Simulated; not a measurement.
# SiH$_{2}$BrF$_{3}$: molecular dynamics (part 1 of 3)

The run: molecular dynamics of SiH$_{2}$BrF$_{3}$. Method and program: RKS CAM-B3LYP-D4/def2-SVP.

It belongs to a series of runs on one base structure; here: dynamics from the highest image of the converged band. Figures and captions count atoms from 1; the log counts them from 0 in places.

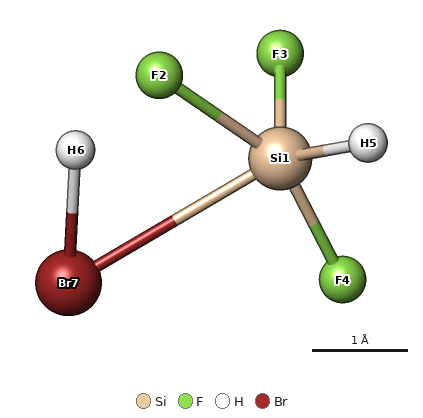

**Figure 1.** The input geometry (ball-and-stick view, seen at a tilt; atoms are numbered from 1 in the order of the input). Bond lengths as drawn: Br–H 1.62 Å, Br–Si 2.59 Å, F–Si 1.60 to 1.81 Å and H–Si 1.47 Å.

## Input
```yaml
crystal:
  periodic: [false, false, false]
  atoms:
    - { symbol: Si, position_ang: [-0.553531, -0.205736, -0.014059] }
    - { symbol: F, position_ang: [1.003785, -0.683325, 0.765151] }
    - { symbol: F, position_ang: [-0.386142, -1.303136, -1.168054] }
    - { symbol: F, position_ang: [-1.604766, 0.826116, -0.66896] }
    - { symbol: H, position_ang: [-1.267595, -0.576295, 1.210776] }
    - { symbol: H, position_ang: [1.601765, 0.300562, 0.346993] }
    - { symbol: Br, position_ang: [1.206384, 1.641915, -0.471949] }
basis:
  gaussian: { orbitals: def2-SVP }
hamiltonian:
  xc: cam_b3lyp
  dispersion: d4
md:
  timestep: 0.5
  n_steps: 200
  ensemble: nve
  temperature: 300.0
  initial_velocities: maxwell_boltzmann
  seed: 4033
```

Machine: 4 threads of Arm Neoverse N1, 16 GiB of memory available, shared host.

Launched with:
```bash
dft run input.yaml --threads 4 --pin off --max-ram 5120MiB --backend cpu --events-out ev --progress --plain --runs-dir out
```

## Log
```
Engine: dft, aarch64-unknown-linux-gnu
Functional definition: CAM-B3LYP
  parameter alpha = 0.19
  parameter beta = 0.46
  parameter omega = 0.33/bohr
  parameter ac = 0.81
  exchange = (1 - alpha - beta)*b88_x + beta*b88_x_sr(omega) + alpha*exact_x + beta*exact_x_lr(omega)
  correlation = (1 - ac)*vwn5_c + ac*lyp_c
1024 factors; integrals over basis functions are off by at most 3.6e-4 eV
295 factors; integrals over basis functions are off by at most 6.5e-7 eV
mean field evaluation 1: about -86091.1228 eV, gradient 4.8e1 eV
mean field evaluation 2: about -86089.1835 eV, gradient 6.3e1 eV
mean field evaluation 4: about -86094.7935 eV, gradient 1.4e0 eV
mean field evaluation 8: about -86094.8046 eV, gradient 2.3e-2 eV
mean field -86094.80461068 eV, -3163.9257122879 hartree, gradient 2.8e-5 eV, S^2 0.000000; 0 other end points of the search recorded, 0 dependent functions left out
the calculation of the forces begins
reference -86094.80471743 eV, -3163.9257162108 hartree; 39, 39 occupied and 63, 63 virtual orbitals, 1024 factors
md step     0: t =     0.00 fs  T =   300.0 K  F+E_penalty+E_count = -86094.93841423 eV  E_kin = 0.193890 eV  conserved = -86094.74452423 eV  (26 SCF iters)
these checks for a lower state are left out or cut short: starts, cluster_reference, orbital_swaps, neighbouring_geometries, increment
1024 factors; integrals over basis functions are off by at most 3.6e-4 eV
295 factors; integrals over basis functions are off by at most 6.5e-7 eV
mean field evaluation 16: about -86094.7929 eV, gradient 1.0e0 eV
mean field -86094.80403453 eV, -3163.9256911149 hartree, gradient 4.9e-5 eV, S^2 0.000000; 0 other end points of the search recorded, 0 dependent functions left out
the calculation of the forces begins
reference -86094.80414126 eV, -3163.9256950370 hartree; 39, 39 occupied and 63, 63 virtual orbitals, 1024 factors
md step     1: t =     0.50 fs  T =   299.2 K  F+E_penalty+E_count = -86094.93786825 eV  E_kin = 0.193346 eV  conserved = -86094.74452225 eV  (27 SCF iters)
[... from here on the SCF iterations and repeated set-up lines of each step are left out, up to the last step ...]
md step     2: t =     1.00 fs  T =   296.6 K  F+E_penalty+E_count = -86094.93618927 eV  E_kin = 0.191671 eV  conserved = -86094.74451872 eV  (28 SCF iters)
md step     3: t =     1.50 fs  T =   292.3 K  F+E_penalty+E_count = -86094.93344571 eV  E_kin = 0.188933 eV  conserved = -86094.74451280 eV  (28 SCF iters)
md step     4: t =     2.00 fs  T =   286.6 K  F+E_penalty+E_count = -86094.92974356 eV  E_kin = 0.185238 eV  conserved = -86094.74450562 eV  (28 SCF iters)
md step     5: t =     2.50 fs  T =   279.6 K  F+E_penalty+E_count = -86094.92521962 eV  E_kin = 0.180723 eV  conserved = -86094.74449699 eV  (28 SCF iters)
md step     6: t =     3.00 fs  T =   271.6 K  F+E_penalty+E_count = -86094.92003902 eV  E_kin = 0.175552 eV  conserved = -86094.74448683 eV  (28 SCF iters)
md step     7: t =     3.50 fs  T =   262.9 K  F+E_penalty+E_count = -86094.91439322 eV  E_kin = 0.169918 eV  conserved = -86094.74447553 eV  (27 SCF iters)
md step     8: t =     4.00 fs  T =   253.8 K  F+E_penalty+E_count = -86094.90849771 eV  E_kin = 0.164035 eV  conserved = -86094.74446260 eV  (28 SCF iters)
md step     9: t =     4.50 fs  T =   244.7 K  F+E_penalty+E_count = -86094.90259346 eV  E_kin = 0.158145 eV  conserved = -86094.74444801 eV  (28 SCF iters)
md step    10: t =     5.00 fs  T =   236.0 K  F+E_penalty+E_count = -86094.89694590 eV  E_kin = 0.152514 eV  conserved = -86094.74443156 eV  (27 SCF iters)
md step    11: t =     5.50 fs  T =   228.1 K  F+E_penalty+E_count = -86094.89184278 eV  E_kin = 0.147428 eV  conserved = -86094.74441430 eV  (28 SCF iters)
md step    12: t =     6.00 fs  T =   221.5 K  F+E_penalty+E_count = -86094.88758335 eV  E_kin = 0.143186 eV  conserved = -86094.74439691 eV  (28 SCF iters)
md step    13: t =     6.50 fs  T =   216.7 K  F+E_penalty+E_count = -86094.88446298 eV  E_kin = 0.140082 eV  conserved = -86094.74438094 eV  (28 SCF iters)
md step    14: t =     7.00 fs  T =   214.1 K  F+E_penalty+E_count = -86094.88274812 eV  E_kin = 0.138380 eV  conserved = -86094.74436793 eV  (28 SCF iters)
md step    15: t =     7.50 fs  T =   214.0 K  F+E_penalty+E_count = -86094.88264849 eV  E_kin = 0.138288 eV  conserved = -86094.74436051 eV  (28 SCF iters)
md step    16: t =     8.00 fs  T =   216.5 K  F+E_penalty+E_count = -86094.88428593 eV  E_kin = 0.139926 eV  conserved = -86094.74435982 eV  (28 SCF iters)
md step    17: t =     8.50 fs  T =   221.7 K  F+E_penalty+E_count = -86094.88767445 eV  E_kin = 0.143308 eV  conserved = -86094.74436642 eV  (28 SCF iters)
md step    18: t =     9.00 fs  T =   229.5 K  F+E_penalty+E_count = -86094.89271272 eV  E_kin = 0.148333 eV  conserved = -86094.74437972 eV  (28 SCF iters)
md step    19: t =     9.50 fs  T =   239.5 K  F+E_penalty+E_count = -86094.89919548 eV  E_kin = 0.154798 eV  conserved = -86094.74439797 eV  (28 SCF iters)
md step    20: t =    10.00 fs  T =   251.3 K  F+E_penalty+E_count = -86094.90684280 eV  E_kin = 0.162425 eV  conserved = -86094.74441828 eV  (28 SCF iters)
md step    21: t =    10.50 fs  T =   264.4 K  F+E_penalty+E_count = -86094.91534334 eV  E_kin = 0.170906 eV  conserved = -86094.74443777 eV  (28 SCF iters)
md step    22: t =    11.00 fs  T =   278.4 K  F+E_penalty+E_count = -86094.92440121 eV  E_kin = 0.179947 eV  conserved = -86094.74445386 eV  (27 SCF iters)
md step    23: t =    11.50 fs  T =   292.9 K  F+E_penalty+E_count = -86094.93377781 eV  E_kin = 0.189313 eV  conserved = -86094.74446480 eV  (28 SCF iters)
md step    24: t =    12.00 fs  T =   307.7 K  F+E_penalty+E_count = -86094.94331948 eV  E_kin = 0.198850 eV  conserved = -86094.74446967 eV  (28 SCF iters)
md step    25: t =    12.50 fs  T =   322.6 K  F+E_penalty+E_count = -86094.95296722 eV  E_kin = 0.208498 eV  conserved = -86094.74446927 eV  (27 SCF iters)
md step    26: t =    13.00 fs  T =   337.7 K  F+E_penalty+E_count = -86094.96274510 eV  E_kin = 0.218279 eV  conserved = -86094.74446563 eV  (27 SCF iters)
md step    27: t =    13.50 fs  T =   353.2 K  F+E_penalty+E_count = -86094.97273091 eV  E_kin = 0.228270 eV  conserved = -86094.74446121 eV  (27 SCF iters)
md step    28: t =    14.00 fs  T =   369.1 K  F+E_penalty+E_count = -86094.98301567 eV  E_kin = 0.238557 eV  conserved = -86094.74445888 eV  (28 SCF iters)
md step    29: t =    14.50 fs  T =   385.6 K  F+E_penalty+E_count = -86094.99365837 eV  E_kin = 0.249197 eV  conserved = -86094.74446121 eV  (28 SCF iters)
md step    30: t =    15.00 fs  T =   402.6 K  F+E_penalty+E_count = -86095.00464514 eV  E_kin = 0.260175 eV  conserved = -86094.74446998 eV  (27 SCF iters)
md step    31: t =    15.50 fs  T =   419.9 K  F+E_penalty+E_count = -86095.01586131 eV  E_kin = 0.271376 eV  conserved = -86094.74448558 eV  (28 SCF iters)
md step    32: t =    16.00 fs  T =   437.2 K  F+E_penalty+E_count = -86095.02708445 eV  E_kin = 0.282578 eV  conserved = -86094.74450682 eV  (28 SCF iters)
md step    33: t =    16.50 fs  T =   454.1 K  F+E_penalty+E_count = -86095.03800225 eV  E_kin = 0.293472 eV  conserved = -86094.74453056 eV  (28 SCF iters)
md step    34: t =    17.00 fs  T =   469.9 K  F+E_penalty+E_count = -86095.04825783 eV  E_kin = 0.303704 eV  conserved = -86094.74455336 eV  (27 SCF iters)
md step    35: t =    17.50 fs  T =   484.2 K  F+E_penalty+E_count = -86095.05751162 eV  E_kin = 0.312942 eV  conserved = -86094.74456977 eV  (28 SCF iters)
md step    36: t =    18.00 fs  T =   496.6 K  F+E_penalty+E_count = -86095.06551690 eV  E_kin = 0.320941 eV  conserved = -86094.74457598 eV  (28 SCF iters)
md step    37: t =    18.50 fs  T =   506.9 K  F+E_penalty+E_count = -86095.07218141 eV  E_kin = 0.327612 eV  conserved = -86094.74456926 eV  (27 SCF iters)
md step    38: t =    19.00 fs  T =   515.3 K  F+E_penalty+E_count = -86095.07760318 eV  E_kin = 0.333052 eV  conserved = -86094.74455101 eV  (27 SCF iters)
md step    39: t =    19.50 fs  T =   522.3 K  F+E_penalty+E_count = -86095.08205634 eV  E_kin = 0.337531 eV  conserved = -86094.74452506 eV  (28 SCF iters)
md step    40: t =    20.00 fs  T =   528.3 K  F+E_penalty+E_count = -86095.08593017 eV  E_kin = 0.341432 eV  conserved = -86094.74449845 eV  (27 SCF iters)
md step    41: t =    20.50 fs  T =   534.0 K  F+E_penalty+E_count = -86095.08962830 eV  E_kin = 0.345150 eV  conserved = -86094.74447847 eV  (27 SCF iters)
md step    42: t =    21.00 fs  T =   540.0 K  F+E_penalty+E_count = -86095.09346148 eV  E_kin = 0.348991 eV  conserved = -86094.74447030 eV  (27 SCF iters, 3 dispersion substeps)
md step    43: t =    21.50 fs  T =   546.3 K  F+E_penalty+E_count = -86095.09757053 eV  E_kin = 0.353095 eV  conserved = -86094.74447530 eV  (27 SCF iters, 3 dispersion substeps)
md step    44: t =    22.00 fs  T =   553.0 K  F+E_penalty+E_count = -86095.10190711 eV  E_kin = 0.357417 eV  conserved = -86094.74449057 eV  (26 SCF iters, 3 dispersion substeps)
md step    45: t =    22.50 fs  T =   559.8 K  F+E_penalty+E_count = -86095.10628594 eV  E_kin = 0.361769 eV  conserved = -86094.74451697 eV  (27 SCF iters, 3 dispersion substeps)
md step    46: t =    23.00 fs  T =   566.2 K  F+E_penalty+E_count = -86095.11044857 eV  E_kin = 0.365915 eV  conserved = -86094.74453342 eV  (27 SCF iters, 3 dispersion substeps)
md step    47: t =    23.50 fs  T =   572.0 K  F+E_penalty+E_count = -86095.11421041 eV  E_kin = 0.369669 eV  conserved = -86094.74454118 eV  (27 SCF iters, 3 dispersion substeps)
md step    48: t =    24.00 fs  T =   577.1 K  F+E_penalty+E_count = -86095.11751753 eV  E_kin = 0.372979 eV  conserved = -86094.74453822 eV  (27 SCF iters, 3 dispersion substeps)
md step    49: t =    24.50 fs  T =   581.7 K  F+E_penalty+E_count = -86095.12048988 eV  E_kin = 0.375966 eV  conserved = -86094.74452354 eV  (27 SCF iters, 3 dispersion substeps)
md step    50: t =    25.00 fs  T =   586.3 K  F+E_penalty+E_count = -86095.12341453 eV  E_kin = 0.378913 eV  conserved = -86094.74450153 eV  (27 SCF iters, 3 dispersion substeps)
md step    51: t =    25.50 fs  T =   591.4 K  F+E_penalty+E_count = -86095.12668775 eV  E_kin = 0.382210 eV  conserved = -86094.74447726 eV  (27 SCF iters, 3 dispersion substeps)
md step    52: t =    26.00 fs  T =   597.7 K  F+E_penalty+E_count = -86095.13073534 eV  E_kin = 0.386280 eV  conserved = -86094.74445553 eV  (27 SCF iters, 3 dispersion substeps)
md step    53: t =    26.50 fs  T =   605.7 K  F+E_penalty+E_count = -86095.13592815 eV  E_kin = 0.391487 eV  conserved = -86094.74444103 eV  (27 SCF iters, 3 dispersion substeps)
md step    54: t =    27.00 fs  T =   615.9 K  F+E_penalty+E_count = -86095.14250753 eV  E_kin = 0.398070 eV  conserved = -86094.74443752 eV  (27 SCF iters, 3 dispersion substeps)
md step    55: t =    27.50 fs  T =   628.3 K  F+E_penalty+E_count = -86095.15053491 eV  E_kin = 0.406086 eV  conserved = -86094.74444857 eV  (27 SCF iters, 3 dispersion substeps)
md step    56: t =    28.00 fs  T =   642.7 K  F+E_penalty+E_count = -86095.15986035 eV  E_kin = 0.415392 eV  conserved = -86094.74446788 eV  (27 SCF iters, 3 dispersion substeps)
md step    57: t =    28.50 fs  T =   658.6 K  F+E_penalty+E_count = -86095.17014959 eV  E_kin = 0.425654 eV  conserved = -86094.74449584 eV  (27 SCF iters, 3 dispersion substeps)
md step    58: t =    29.00 fs  T =   675.2 K  F+E_penalty+E_count = -86095.18091546 eV  E_kin = 0.436387 eV  conserved = -86094.74452822 eV  (27 SCF iters, 3 dispersion substeps)
md step    59: t =    29.50 fs  T =   691.7 K  F+E_penalty+E_count = -86095.19159279 eV  E_kin = 0.447033 eV  conserved = -86094.74455982 eV  (26 SCF iters, 3 dispersion substeps)
md step    60: t =    30.00 fs  T =   707.2 K  F+E_penalty+E_count = -86095.20162708 eV  E_kin = 0.457047 eV  conserved = -86094.74458050 eV  (27 SCF iters, 3 dispersion substeps)
md step    61: t =    30.50 fs  T =   721.0 K  F+E_penalty+E_count = -86095.21059078 eV  E_kin = 0.466000 eV  conserved = -86094.74459091 eV  (26 SCF iters, 3 dispersion substeps)
md step    62: t =    31.00 fs  T =   732.9 K  F+E_penalty+E_count = -86095.21825480 eV  E_kin = 0.473670 eV  conserved = -86094.74458512 eV  (26 SCF iters, 3 dispersion substeps)
md step    63: t =    31.50 fs  T =   742.8 K  F+E_penalty+E_count = -86095.22465526 eV  E_kin = 0.480092 eV  conserved = -86094.74456277 eV  (26 SCF iters, 3 dispersion substeps)
md step    64: t =    32.00 fs  T =   751.3 K  F+E_penalty+E_count = -86095.23009193 eV  E_kin = 0.485564 eV  conserved = -86094.74452782 eV  (47 SCF iters, 3 dispersion substeps)
md step    65: t =    32.50 fs  T =   759.1 K  F+E_penalty+E_count = -86095.23506445 eV  E_kin = 0.490576 eV  conserved = -86094.74448856 eV  (47 SCF iters, 3 dispersion substeps)
md step    66: t =    33.00 fs  T =   767.0 K  F+E_penalty+E_count = -86095.24015156 eV  E_kin = 0.495698 eV  conserved = -86094.74445405 eV  (47 SCF iters, 3 dispersion substeps)
md step    67: t =    33.50 fs  T =   775.9 K  F+E_penalty+E_count = -86095.24586920 eV  E_kin = 0.501437 eV  conserved = -86094.74443215 eV  (47 SCF iters, 3 dispersion substeps)
md step    68: t =    34.00 fs  T =   786.2 K  F+E_penalty+E_count = -86095.25254827 eV  E_kin = 0.508121 eV  conserved = -86094.74442691 eV  (47 SCF iters, 3 dispersion substeps)
md step    69: t =    34.50 fs  T =   798.1 K  F+E_penalty+E_count = -86095.26027301 eV  E_kin = 0.515836 eV  conserved = -86094.74443679 eV  (47 SCF iters, 3 dispersion substeps)
md step    70: t =    35.00 fs  T =   811.5 K  F+E_penalty+E_count = -86095.26890087 eV  E_kin = 0.524445 eV  conserved = -86094.74445589 eV  (47 SCF iters, 3 dispersion substeps)
md step    71: t =    35.50 fs  T =   825.7 K  F+E_penalty+E_count = -86095.27815167 eV  E_kin = 0.533676 eV  conserved = -86094.74447585 eV  (47 SCF iters, 3 dispersion substeps)
md step    72: t =    36.00 fs  T =   840.5 K  F+E_penalty+E_count = -86095.28773230 eV  E_kin = 0.543243 eV  conserved = -86094.74448926 eV  (47 SCF iters, 3 dispersion substeps)
md step    73: t =    36.50 fs  T =   855.6 K  F+E_penalty+E_count = -86095.29745173 eV  E_kin = 0.552960 eV  conserved = -86094.74449149 eV  (63 SCF iters, 3 dispersion substeps)
md step    74: t =    37.00 fs  T =   870.8 K  F+E_penalty+E_count = -86095.30729272 eV  E_kin = 0.562811 eV  conserved = -86094.74448160 eV  (46 SCF iters, 3 dispersion substeps)
md step    75: t =    37.50 fs  T =   886.5 K  F+E_penalty+E_count = -86095.31742503 eV  E_kin = 0.572963 eV  conserved = -86094.74446215 eV  (46 SCF iters, 3 dispersion substeps)
md step    76: t =    38.00 fs  T =   903.2 K  F+E_penalty+E_count = -86095.32816497 eV  E_kin = 0.583727 eV  conserved = -86094.74443835 eV  (46 SCF iters, 3 dispersion substeps)
md step    77: t =    38.50 fs  T =   921.4 K  F+E_penalty+E_count = -86095.33989788 eV  E_kin = 0.595482 eV  conserved = -86094.74441593 eV  (46 SCF iters, 3 dispersion substeps)
md step    78: t =    39.00 fs  T =   941.6 K  F+E_penalty+E_count = -86095.35298744 eV  E_kin = 0.608588 eV  conserved = -86094.74439947 eV  (46 SCF iters, 3 dispersion substeps)
md step    79: t =    39.50 fs  T =   964.4 K  F+E_penalty+E_count = -86095.36769479 eV  E_kin = 0.623301 eV  conserved = -86094.74439409 eV  (46 SCF iters, 3 dispersion substeps)
md step    80: t =    40.00 fs  T =   989.8 K  F+E_penalty+E_count = -86095.38411245 eV  E_kin = 0.639712 eV  conserved = -86094.74440077 eV  (47 SCF iters, 3 dispersion substeps)
md step    81: t =    40.50 fs  T =  1017.7 K  F+E_penalty+E_count = -86095.40213660 eV  E_kin = 0.657717 eV  conserved = -86094.74441987 eV  (44 SCF iters, 3 dispersion substeps)
md step    82: t =    41.00 fs  T =  1047.5 K  F+E_penalty+E_count = -86095.42146754 eV  E_kin = 0.677019 eV  conserved = -86094.74444865 eV  (46 SCF iters, 3 dispersion substeps)
md step    83: t =    41.50 fs  T =  1078.7 K  F+E_penalty+E_count = -86095.44164888 eV  E_kin = 0.697165 eV  conserved = -86094.74448341 eV  (45 SCF iters, 3 dispersion substeps)
md step    84: t =    42.00 fs  T =  1110.3 K  F+E_penalty+E_count = -86095.46213364 eV  E_kin = 0.717615 eV  conserved = -86094.74451845 eV  (46 SCF iters, 3 dispersion substeps)
md step    85: t =    42.50 fs  T =  1141.6 K  F+E_penalty+E_count = -86095.48237398 eV  E_kin = 0.737827 eV  conserved = -86094.74454721 eV  (47 SCF iters, 3 dispersion substeps)
md step    86: t =    43.00 fs  T =  1171.8 K  F+E_penalty+E_count = -86095.50191934 eV  E_kin = 0.757354 eV  conserved = -86094.74456493 eV  (44 SCF iters, 3 dispersion substeps)
md step    87: t =    43.50 fs  T =  1200.6 K  F+E_penalty+E_count = -86095.52049908 eV  E_kin = 0.775930 eV  conserved = -86094.74456872 eV  (46 SCF iters, 3 dispersion substeps)
md step    88: t =    44.00 fs  T =  1227.8 K  F+E_penalty+E_count = -86095.53807030 eV  E_kin = 0.793512 eV  conserved = -86094.74455838 eV  (46 SCF iters, 3 dispersion substeps)
md step    89: t =    44.50 fs  T =  1253.7 K  F+E_penalty+E_count = -86095.55481235 eV  E_kin = 0.810274 eV  conserved = -86094.74453841 eV  (46 SCF iters, 3 dispersion substeps)
md step    90: t =    45.00 fs  T =  1278.9 K  F+E_penalty+E_count = -86095.57105639 eV  E_kin = 0.826540 eV  conserved = -86094.74451620 eV  (46 SCF iters, 3 dispersion substeps)
md step    91: t =    45.50 fs  T =  1303.8 K  F+E_penalty+E_count = -86095.58716724 eV  E_kin = 0.842667 eV  conserved = -86094.74450066 eV  (46 SCF iters, 3 dispersion substeps)
md step    92: t =    46.00 fs  T =  1329.0 K  F+E_penalty+E_count = -86095.60340776 eV  E_kin = 0.858910 eV  conserved = -86094.74449815 eV  (46 SCF iters, 3 dispersion substeps)
md step    93: t =    46.50 fs  T =  1354.4 K  F+E_penalty+E_count = -86095.61983496 eV  E_kin = 0.875324 eV  conserved = -86094.74451105 eV  (46 SCF iters, 3 dispersion substeps)
md step    94: t =    47.00 fs  T =  1379.7 K  F+E_penalty+E_count = -86095.63626324 eV  E_kin = 0.891727 eV  conserved = -86094.74453658 eV  (46 SCF iters, 3 dispersion substeps)
md step    95: t =    47.50 fs  T =  1404.5 K  F+E_penalty+E_count = -86095.65231007 eV  E_kin = 0.907743 eV  conserved = -86094.74456732 eV  (45 SCF iters, 3 dispersion substeps)
md step    96: t =    48.00 fs  T =  1428.0 K  F+E_penalty+E_count = -86095.66750904 eV  E_kin = 0.922915 eV  conserved = -86094.74459434 eV  (45 SCF iters, 3 dispersion substeps)
md step    97: t =    48.50 fs  T =  1449.5 K  F+E_penalty+E_count = -86095.68144801 eV  E_kin = 0.936838 eV  conserved = -86094.74461003 eV  (47 SCF iters, 3 dispersion substeps)
md step    98: t =    49.00 fs  T =  1468.8 K  F+E_penalty+E_count = -86095.69389201 eV  E_kin = 0.949277 eV  conserved = -86094.74461468 eV  (46 SCF iters, 3 dispersion substeps)
md step    99: t =    49.50 fs  T =  1485.7 K  F+E_penalty+E_count = -86095.70483068 eV  E_kin = 0.960231 eV  conserved = -86094.74459977 eV  (47 SCF iters, 3 dispersion substeps)
md step   100: t =    50.00 fs  T =  1500.7 K  F+E_penalty+E_count = -86095.71450436 eV  E_kin = 0.969931 eV  conserved = -86094.74457347 eV  (47 SCF iters, 3 dispersion substeps)
md step   101: t =    50.50 fs  T =  1514.4 K  F+E_penalty+E_count = -86095.72333033 eV  E_kin = 0.978789 eV  conserved = -86094.74454159 eV  (63 SCF iters, 3 dispersion substeps)
md step   102: t =    51.00 fs  T =  1527.6 K  F+E_penalty+E_count = -86095.73181618 eV  E_kin = 0.987306 eV  conserved = -86094.74451007 eV  (47 SCF iters, 3 dispersion substeps)
md step   103: t =    51.50 fs  T =  1541.0 K  F+E_penalty+E_count = -86095.74046027 eV  E_kin = 0.995976 eV  conserved = -86094.74448473 eV  (47 SCF iters, 3 dispersion substeps)
md step   104: t =    52.00 fs  T =  1555.3 K  F+E_penalty+E_count = -86095.74966191 eV  E_kin = 1.005192 eV  conserved = -86094.74446971 eV  (48 SCF iters, 3 dispersion substeps)
```

The CAM-B3LYP-D4/def2-SVP dynamics run behind this (7 atoms in its input) took 10 min on 4 threads of Arm Neoverse N1. The machine was shared with other jobs. The program was a development build.
